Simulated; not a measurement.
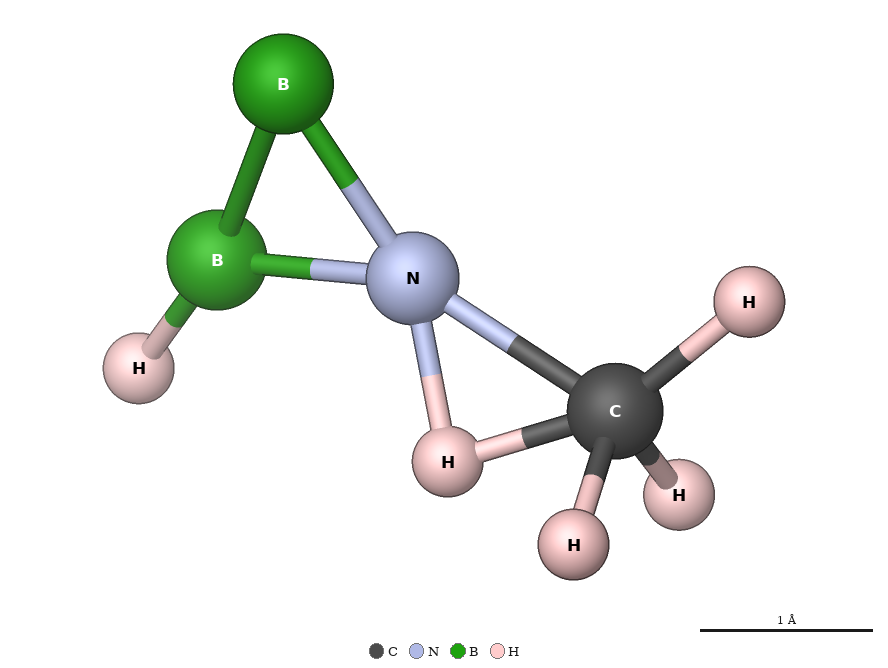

The picture shows the input geometry.

Input:

```yaml
crystal:
  periodic: [false, false, false]
  atoms:
    - {symbol: C, position_ang: [0.087156, 0.977320, -0.748191]}
    - {symbol: N, position_ang: [-0.016184, -0.161952, 0.123583]}
    - {symbol: B, position_ang: [0.224517, -1.534229, 0.260089]}
    - {symbol: B, position_ang: [-0.421570, -0.615680, 1.384132]}
    - {symbol: H, position_ang: [-0.004260, 0.669976, -1.791226]}
    - {symbol: H, position_ang: [-0.686317, 1.710347, -0.513689]}
    - {symbol: H, position_ang: [1.062019, 1.452704, -0.616036]}
    - {symbol: H, position_ang: [0.674817, -2.383062, -0.436751]}
    - {symbol: H, position_ang: [0.724952, 0.142506, -0.607121]}
basis:
  gaussian: {orbitals: def2-SVP}
hamiltonian: {xc: pbe, dispersion: d4}
relax: {f_tol: 0.03, max_steps: 250}
```

Command:

```sh
dft run in.yaml --threads 2 --pin off --events-out ev --progress --plain --max-ram 4352MiB
```

Result (its end):

```
mean field -3949.64753150 eV, -145.1468696152 hartree, gradient 3.1e-5 eV, S^2 0.000000; 2 other end points of the search recorded, 0 dependent functions left out
the calculation of the forces begins
reference -3949.64756706 eV, -145.1468709223 hartree; 14, 14 occupied and 67, 67 virtual orbitals, 928 factors
Total energy: -3949.78730635 eV, -145.1520062462 hartree
Atom 0 at     0.076426     1.376989    -0.805223 Å, force     0.003465     0.023996    -0.008050 eV/Å
Atom 1 at     0.811753     0.234315    -0.270521 Å, force    -0.011859    -0.000227    -0.001660 eV/Å
Atom 2 at    -0.281045    -2.368789     0.390284 Å, force    -0.008447    -0.007007     0.006155 eV/Å
Atom 3 at     0.312731    -1.003346     0.047048 Å, force     0.001464    -0.007819     0.001917 eV/Å
Atom 4 at     0.475068     1.680906    -1.798414 Å, force    -0.013324    -0.010004     0.027110 eV/Å
Atom 5 at    -0.989011     1.101146    -0.916046 Å, force     0.021747     0.006093     0.000572 eV/Å
Atom 6 at     0.152896     2.255005    -0.126564 Å, force    -0.006426    -0.022569    -0.016783 eV/Å
Atom 7 at    -0.726004    -3.447255     0.668530 Å, force     0.009095     0.016015    -0.006966 eV/Å
Atom 8 at     1.812316     0.428959    -0.134306 Å, force     0.004285     0.001522    -0.002296 eV/Å
Dipole moment:     0.232097     0.627459    -0.165854 e Å
```

Cost: a run of the calculation behind this (9 atoms in its input) took 31 s on 2 threads of Intel Xeon Platinum 8259CL. The host was shared, so the time is rough. The program was a development build.
